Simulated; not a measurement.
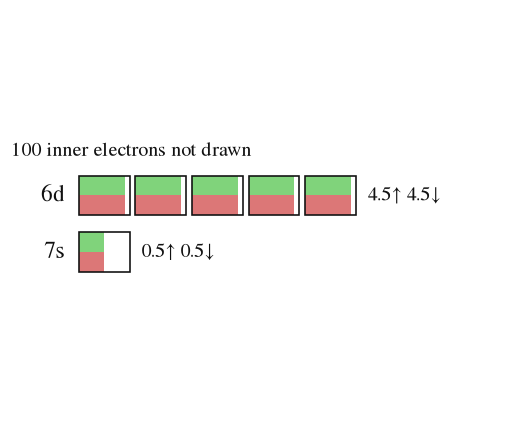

*The outer shells as the input fills them: a box for each of the 2l + 1 orbitals, shaded by the share of the shell that is filled, up spin in the upper half and down spin in the lower, with the electron count at the right.*

Ds: atomic calculation

- system: the neutral darmstadtium atom in the configuration [Rn] 5f14 6d9 7s1 (both spins equally filled).
- method: scalar-relativistic Kohn-Sham, r2SCAN, spin-polarised, spherical densities, finite nucleus (the in-house radial solver)

### The input
```
Z 110
configuration [Rn] 5f14 6d4.5 6d4.5 7s0.5 7s0.5
relativity scalar-relativistic
functional r2scan,r2scan
spin polarised
nucleus finite rms 6.0522 fm
c 137.035999084
```

Energies in input and log are in hartree, lengths in bohr (the nuclear radius in fm).

### Log
```
1s      1   1.0000       -6728.86142622
2s      1   1.0000       -1358.98388256
2p      1   3.0000       -1034.29757646
3s      1   1.0000        -362.85232578
3p      1   3.0000        -275.79563099
3d      1   5.0000        -220.68785845
4s      1   1.0000        -102.67582511
4p      1   3.0000         -74.43269225
4d      1   5.0000         -53.35982369
4f      1   7.0000         -33.52269524
5s      1   1.0000         -25.95788064
5p      1   3.0000         -16.68945975
5d      1   5.0000          -9.07969372
5f      1   7.0000          -2.07673266
6s      1   1.0000          -4.39879688
6p      1   3.0000          -1.98210854
6d      1   4.5000          -0.21459069
7s      1   0.5000          -0.29712444
1s      2   1.0000       -6728.86142622
2s      2   1.0000       -1358.98388256
2p      2   3.0000       -1034.29757646
3s      2   1.0000        -362.85232578
3p      2   3.0000        -275.79563099
3d      2   5.0000        -220.68785845
4s      2   1.0000        -102.67582511
4p      2   3.0000         -74.43269225
4d      2   5.0000         -53.35982369
4f      2   7.0000         -33.52269524
5s      2   1.0000         -25.95788064
5p      2   3.0000         -16.68945975
5d      2   5.0000          -9.07969372
5f      2   7.0000          -2.07673266
6s      2   1.0000          -4.39879688
6p      2   3.0000          -1.98210854
6d      2   4.5000          -0.21459069
7s      2   0.5000          -0.29712444
Etot -44680.02112634236
Ekin 58219.61908150176
Encl -118266.98483749984
Eh 16026.156630865447
Exc -658.8120012097274
err 7.767144260056465e-06
it 11
```

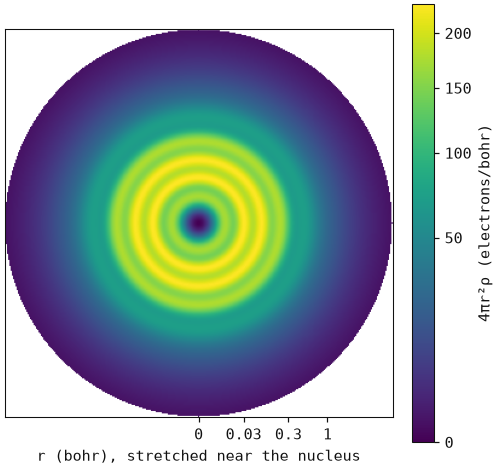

*The radial density 4πr²ρ as a disc about the nucleus, with the radius drawn as r to the power 0.3.*

There are 5 maxima, at r = 0.00556, 0.0321, 0.0929, 0.219 and 0.507 bohr, parted by minima at 0.0127, 0.0570, 0.159 and 0.418 bohr, inside which lie 1.8, 10.6, 30.3 and 62.7 electrons. The outermost maximum rises little above the minimum before it. The configuration has 7 principal shells, so not every shell has a maximum of its own.

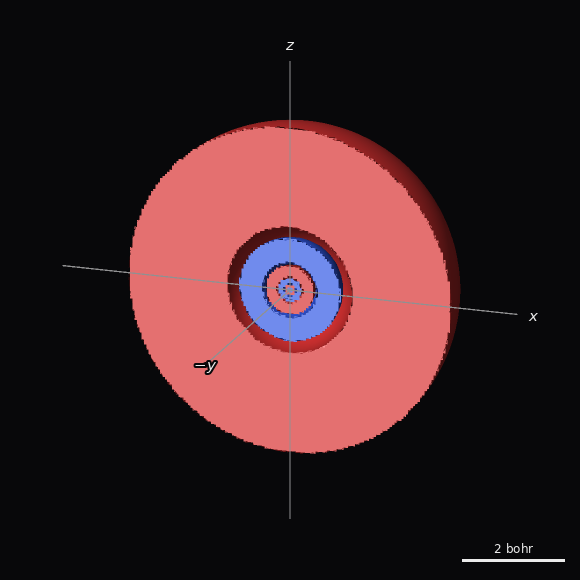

*The 7s orbital. The radial function comes from the spherical calculation and is multiplied by a real spherical harmonic; the overall sign is chosen so that the largest lobe of P(r) is positive; at the scalar-relativistic level it is the large component. The surface of constant |ψ| that holds about 80 % of the electron is drawn, red where ψ is positive and blue where it is negative, with the half in front of the xz plane cut away and the cut face painted.*

It has no angular node and 6 radial nodes, at r = 0.0106, 0.0462, 0.120, 0.260, 0.531 and 1.16 bohr. The outermost maximum of P² lies at 2.22 bohr, ⟨r⟩ = 2.63 bohr, 90 % of the charge lies within 3.89 bohr, and the eigenvalue is −8.09 eV, with 1 electron in the shell.

### Summary

- outcome: converged
- total energy: −44680.0211 hartree
- kinetic energy: 58219.6191 hartree
- electron–nucleus energy: −118266.9848 hartree
- Hartree energy: 16026.1566 hartree
- exchange–correlation energy: −658.812001 hartree
- radius at density 0.001 e/bohr³: 4.41 bohr
- SCF iterations: 11
- hardware: 1 CPU thread, shared host

Run time: the run behind this needed 0.35 s (wall time) on one thread (processor not recorded).
